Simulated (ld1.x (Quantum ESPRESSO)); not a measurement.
**Pseudopotential generation for Ga**

System: gallium (Ga, Z = 31), core [Ar] 3d10, reference valence 4s2 4p1, valence charge 3.
Method: PAW potential, Wu–Cohen, scalar-relativistic, made with ld1.x (Quantum ESPRESSO) 7.5.

## The input
```
 &input
   title='Ga', zed=31., rel=1, dft='WC', iswitch=3,
   config='[Ar] 3d10 4s2 4p1',
   nld=2, rlderiv=2.25, eminld=-3.0, emaxld=5.0, deld=0.02
 /
 &inputp
   pseudotype=3, lpaw=.true., tm=.true., lloc=-1, rcloc=1.60,
   nlcc=.true., new_core_ps=.true., rcore=1.15,
   which_augfun='GAUSS', rmatch_augfun=1.20,
   file_pseudopw='Ga.UPF', file_wfcaegen='ae.wfc', file_wfcncgen='nc.wfc', file_beta='beta', file_chi='chi', file_wfcusgen='us.wfc'
 /
4
4S  1  0   2.00   0.00  1.55  1.80  0.0
4S  1  0   0.00   1.95  1.55  1.80  0.0
4P  2  1   1.00   0.00  1.60  2.05  0.0
4P  2  1   0.00   0.75  1.60  2.05  0.0
 &test
   configts(1)='4s2 4p1'
 /
```

Hardware: 1 CPU thread, shared host.

Run as:
```bash
ld1.x < Ga.in > Ga.out
```

## Log
```
     Program LD1 v.7.5
     --------------------------- All-electron run ----------------------------

     Ga
     scalar relativistic calculation

     atomic number is 31.00
     dft =WC   lsd =0 sic =0 latt =0  beta=0.20 tr2=1.0E-14
     Exchange-correlation= WC
                           (   1   4  11   4   0   0   0)
     mesh =1205 r(mesh) = 101.09016 a.u. xmin = -7.00 dx = 0.01250
     1 Ry =  13.60569312 eV, c = 137.03599908

     n l     nl                  e(Ry)          e(Ha)          e(eV)
     1 0     1S 1( 2.00)      -751.7011      -375.8505    -10227.4140
     2 0     2S 1( 2.00)       -92.7435       -46.3718     -1261.8402
     2 1     2P 1( 6.00)       -80.7670       -40.3835     -1098.8908
     3 0     3S 1( 2.00)       -10.8667        -5.4334      -147.8494
     3 1     3P 1( 6.00)        -7.2571        -3.6286       -98.7379
     3 2     3D 1(10.00)        -1.4077        -0.7039       -19.1528
     4 0     4S 1( 2.00)        -0.6606        -0.3303        -8.9882
     4 1     4P 1( 1.00)        -0.1879        -0.0939        -2.5564

     final scf error:  6.3E-15 reached in  32 iterations

     Etot =   -3886.929707 Ry,   -1943.464854 Ha,  -52884.372790 eV

     Ekin =    3952.967212 Ry,    1976.483606 Ha,   53782.858817 eV
     Encl =   -9368.450515 Ry,   -4684.225258 Ha, -127464.262746 eV
     Eh   =    1678.533905 Ry,     839.266952 Ha,   22837.617204 eV
     Exc  =    -149.980309 Ry,     -74.990155 Ha,   -2040.586064 eV

     normalization and overlap integrals

     s(1S/1S) =  1.000000  <r> =   0.0486  <r2> =    0.0032  r(max) =   0.0319
     s(2S/2S) =  1.000000  <r> =   0.2179  <r2> =    0.0560  r(max) =   0.1833
     s(2P/2P) =  1.000000  <r> =   0.1907  <r2> =    0.0446  r(max) =   0.1464
     s(3S/3S) =  1.000000  <r> =   0.6521  <r2> =    0.4912  r(max) =   0.5647
     s(3P/3P) =  1.000000  <r> =   0.6793  <r2> =    0.5446  r(max) =   0.5647
     s(3D/3D) =  1.000000  <r> =   0.8110  <r2> =    0.8643  r(max) =   0.5305
     s(4S/4S) =  1.000000  <r> =   2.3337  <r2> =    6.3344  r(max) =   1.8984
     s(4P/4P) =  1.000000  <r> =   3.3732  <r2> =   13.7921  r(max) =   2.5307

     ------------------------ End of All-electron run ------------------------

     --------------------- Generating PAW atomic setup --------------------

      Generating local potential from pseudized AE potential:
      Matching radius rcloc =   1.6000

      Local pseudo, rcloc= 1.594 Estimated cut-off energy=     9.67 Ry

      Computing core charge for nlcc:

       r > 1.15 : true rho core
      Core charge pseudized with two Bessel functions
      Integrated core pseudo-charge :  14.92
      Wfc-us  4S rcutus= 1.806  Estimated cut-off energy=    13.42 Ry
      Wfc-us  4S rcutus= 1.806  Estimated cut-off energy=    18.23 Ry
      Wfc-us  4P rcutus= 2.046  Estimated cut-off energy=    17.33 Ry
      Wfc-us  4P rcutus= 2.046  Estimated cut-off energy=    18.77 Ry

     Required augmentation: GAUSS   radius:    1.200000
     Message from routine us2paw:
     GAUSS augmentation functions are ususally harder than BESSEL; use BESSEL instead unless you have discontinuity in local potential

 %%%%%%%%%%%%%%%%%%%%%%%%%%%%%%%%%%%%%%%%%%%%%%%%%%%%%%%%%%%%%%%%%%%%%%%%%%%%%%
     Error in routine new_paw_hamiltonian (1):
     negative rho
 %%%%%%%%%%%%%%%%%%%%%%%%%%%%%%%%%%%%%%%%%%%%%%%%%%%%%%%%%%%%%%%%%%%%%%%%%%%%%%

     stopping ...
```

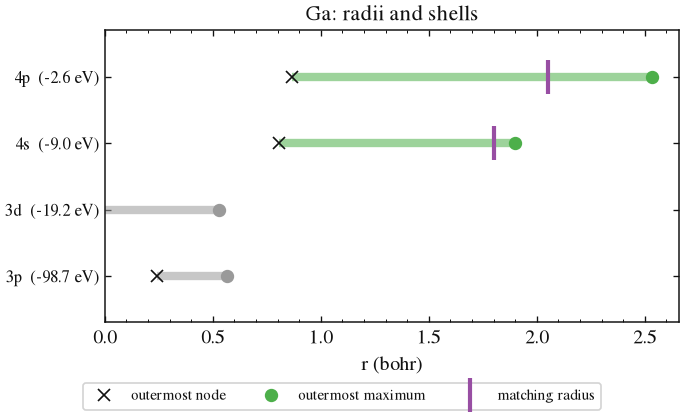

Outer shells of the all-electron reference atom: each bar runs from the outermost node (or the nucleus) to the outermost maximum of u(r); the tick is the radius chosen for the pseudo-wave. Shells without a tick have no pseudo-wave of their own. Levels, nodes and maxima are from ld1.x, scalar-relativistic.

- Radii against the shells: 4s: 1.80 bohr, between node and maximum; 4p: 2.05 bohr, between node and maximum.

## What the run reported

| quantity | value |
| --- | --- |
| outcome | ended with an error |

## Diagnosis

The generator stopped with the message “new_paw_hamiltonian: negative rho”. In words: the spherical valence density built from the smooth waves and the augmentation charge turned negative at some radius.

Timing: the calculation behind this lasted 0.16 s of wall time on one thread (processor not recorded).
